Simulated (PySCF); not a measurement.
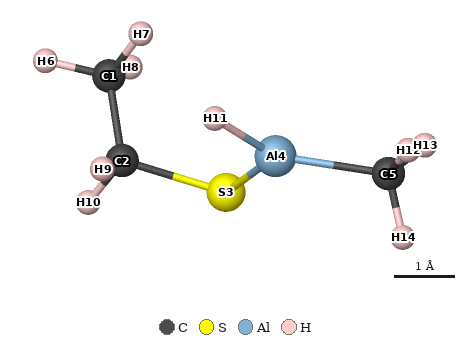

The structure as given in the input (ball-and-stick view, seen at a tilt; atoms are numbered from 1 in the order of the input). Sticks mark near contacts.

# Two runs on C3H9AlS

System: C3H9AlS.
Method of the first run: GIAO PBE0/STO-3G NMR shielding, non-relativistic, gas phase (PySCF 2.14.0).

The geometry comes from this level: PBE0-D3(BJ)/def2-SVP. Text and figures count atoms from 1; the logs count them from 0 in places.

## The input, the first run
```
{"job": {"kind": "nmr", "xc": "PBE0", "basis": "STO-3G", "pop": true}, "charge": 0, "multiplicity": 1}
C     -2.449855    -0.142275    -0.109564
C     -1.633722    -0.302221     1.156494
S     -0.046290    -1.188306     0.877603
Al     1.302166     0.451786     0.367299
C      3.147996     0.022168    -0.095667
H     -3.426010     0.318539     0.113558
H     -1.930176     0.501496    -0.836311
H     -2.629245    -1.114800    -0.591193
H     -1.431346     0.673397     1.623521
H     -2.173395    -0.908433     1.899441
H      0.679262     1.915764     0.431564
H      3.726228     0.911638    -0.391207
H      3.188820    -0.700713    -0.927271
H      3.667561    -0.447972     0.756275
```

The first line tells a small driver script what to run in PySCF; the rest is the geometry in Å.

Command:
```bash
OMP_NUM_THREADS=1 python <driver script> task.json out
```

Hardware: 1 CPU thread, shared host.

## Output (the first run)
```
coarse grid: 12088 points
cycle   1  E = -751.2509946921  dE = -2.939e-01  |g| = 3.990e-01  |ddm| = 4.316e+00
cycle   2  E = -751.2451351183  dE =  5.860e-03  |g| = 4.247e-01  |ddm| = 1.461e+00
cycle   3  E = -751.3157130930  dE = -7.058e-02  |g| = 3.864e-02  |ddm| = 8.124e-01
cycle   4  E = -751.3162886548  dE = -5.756e-04  |g| = 1.498e-02  |ddm| = 9.474e-02
cycle   5  E = -751.3163687816  dE = -8.013e-05  |g| = 1.687e-03  |ddm| = 2.601e-02
cycle   6  E = -751.3163699053  dE = -1.124e-06  |g| = 6.258e-04  |ddm| = 3.815e-03
final grid: 105608 points
cycle   7  E = -751.2893378612  dE = -2.891e-06  |g| = 4.758e-03  |ddm| = 1.463e-02
cycle   8  E = -751.2893374179  dE =  4.433e-07  |g| = 4.866e-03  |ddm| = 1.429e-02
cycle   9  E = -751.2893455880  dE = -8.170e-06  |g| = 2.154e-04  |ddm| = 7.434e-03
cycle  10  E = -751.2893456038  dE = -1.582e-08  |g| = 1.644e-05  |ddm| = 3.415e-04
cycle  11  E = -751.2893456039  dE = -7.367e-11  |g| = 8.004e-06  |ddm| = 3.334e-05
converged SCF energy = -751.2893456039

GIAO shielding tensors (ppm)
atom      isotropic    diamagn.    paramagn.     s11        s22        s33       span
  0 C      213.202     244.957     -31.755    204.642    206.848    228.116     23.474
  1 C      204.112     245.912     -41.801    188.602    203.247    220.487     31.885
  2 S      721.233    1047.477    -326.244    640.090    730.949    792.661    152.571
  3 Al     272.979     786.171    -513.193    156.265    259.778    402.894    246.629
  4 C      234.388     246.191     -11.803    227.082    233.961    242.121     15.039
  5 H       31.690      28.955       2.735     26.525     27.953     40.592     14.066
  6 H       32.127      33.060      -0.933     26.917     30.841     38.624     11.706
  7 H       31.777      30.473       1.304     26.713     29.381     39.239     12.526
  8 H       31.736      32.797      -1.061     26.500     29.920     38.788     12.288
  9 H       31.564      29.710       1.853     25.693     29.190     39.809     14.117
 10 H       29.369      34.076      -4.707     26.993     28.684     32.429      5.436
 11 H       32.630      29.254       3.376     28.058     29.198     40.634     12.576
 12 H       32.745      31.071       1.673     27.923     30.290     40.020     12.097
 13 H       32.801      29.405       3.396     28.016     30.042     40.345     12.329
```

The input of the second run differs as follows (lines with − go, lines with + come):
```diff
-"basis": "STO-3G"
+"basis": "cc-pVDZ"
```

How does the second run compare with the first run?

The total energy of the second run is 5463.8 kcal/mol lower, which measures the change of settings and not a stability. The HOMO goes from −3.10 to −6.91 eV. The LUMO goes from 4.46 to −0.82 eV. Of all shieldings, the largest change is that of S3, by −164.8 ppm. The SCF takes 12 iterations against 11. The basis functions go from 42 to 123.

## Output (the second run)
```
coarse grid: 12088 points
cycle   1  E = -759.9300889567  dE =  1.119e-01  |g| = 4.241e-01  |ddm| = 6.479e+00
cycle   2  E = -759.9184136615  dE =  1.168e-02  |g| = 4.715e-01  |ddm| = 1.909e+00
cycle   3  E = -759.9834649093  dE = -6.505e-02  |g| = 2.673e-02  |ddm| = 9.735e-01
cycle   4  E = -759.9836891616  dE = -2.243e-04  |g| = 1.103e-02  |ddm| = 8.280e-02
cycle   5  E = -759.9837253319  dE = -3.617e-05  |g| = 2.713e-03  |ddm| = 2.696e-02
cycle   6  E = -759.9837273507  dE = -2.019e-06  |g| = 6.007e-04  |ddm| = 6.639e-03
final grid: 105608 points
cycle   7  E = -759.9963706237  dE = -8.668e-06  |g| = 9.044e-03  |ddm| = 5.288e-02
cycle   8  E = -759.9963549593  dE =  1.566e-05  |g| = 1.174e-02  |ddm| = 3.721e-02
cycle   9  E = -759.9963932392  dE = -3.828e-05  |g| = 5.616e-04  |ddm| = 2.115e-02
cycle  10  E = -759.9963933305  dE = -9.138e-08  |g| = 1.420e-04  |ddm| = 1.138e-03
cycle  11  E = -759.9963933356  dE = -5.018e-09  |g| = 3.361e-05  |ddm| = 2.793e-04
cycle  12  E = -759.9963933359  dE = -3.190e-10  |g| = 1.076e-05  |ddm| = 8.840e-05
converged SCF energy = -759.9963933359

GIAO shielding tensors (ppm)
atom      isotropic    diamagn.    paramagn.     s11        s22        s33       span
  0 C      172.479     245.367     -72.888    153.605    166.414    197.417     43.812
  1 C      167.494     246.181     -78.687    149.348    165.669    187.466     38.118
  2 S      556.407    1060.642    -504.235    411.616    585.487    672.118    260.502
  3 Al     357.317     801.486    -444.169    291.056    374.341    406.554    115.498
  4 C      203.981     243.856     -39.876    195.970    207.062    208.909     12.939
  5 H       29.966      27.386       2.580     25.348     26.743     37.807     12.459
  6 H       30.444      31.784      -1.340     26.644     29.793     34.895      8.251
  7 H       30.024      29.580       0.444     26.398     28.397     35.277      8.878
  8 H       28.531      31.606      -3.075     22.910     28.185     34.498     11.588
  9 H       28.692      29.069      -0.377     22.483     27.858     35.735     13.252
 10 H       25.660      31.046      -5.386     22.441     24.611     29.929      7.488
 11 H       31.451      27.966       3.485     27.400     28.090     38.862     11.462
 12 H       31.398      28.919       2.479     26.973     29.490     37.731     10.758
 13 H       31.437      27.754       3.684     27.098     29.246     37.968     10.870
```

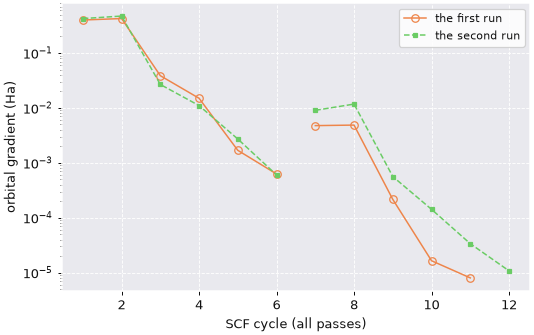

Convergence of the two runs: orbital gradient against the SCF cycle. A break in a curve parts two SCF passes (coarse and final grid). The first run takes 11 cycles in all, and the second run takes 12.

## The two runs side by side

| quantity | the first run | the second run |
| --- | --- | --- |
| outcome | converged | converged |
| total energy (hartree) | −751.289346 | −759.996393 |
| HOMO (eV) | −3.10 | −6.91 |
| LUMO (eV) | 4.46 | −0.82 |
| dipole moment (D) | 0.97 | 0.97 |
| shielding of C1 (ppm) | 213.2 | 172.5 |
| shielding of C2 (ppm) | 204.1 | 167.5 |
| shielding of S3 (ppm) | 721.2 | 556.4 |
| shielding of Al4 (ppm) | 273.0 | 357.3 |
| shielding of C5 (ppm) | 234.4 | 204.0 |
| shielding of H9 (ppm) | 31.7 | 28.5 |
| shielding of H11 (ppm) | 29.4 | 25.7 |
| SCF iterations | 11 | 12 |
| basis functions | 42 | 123 |
| wall time (shared host) | 5.4 s | 17 s |

Hardware for the timed runs behind this: one thread of Arm Neoverse N1. The machines were shared with other jobs.
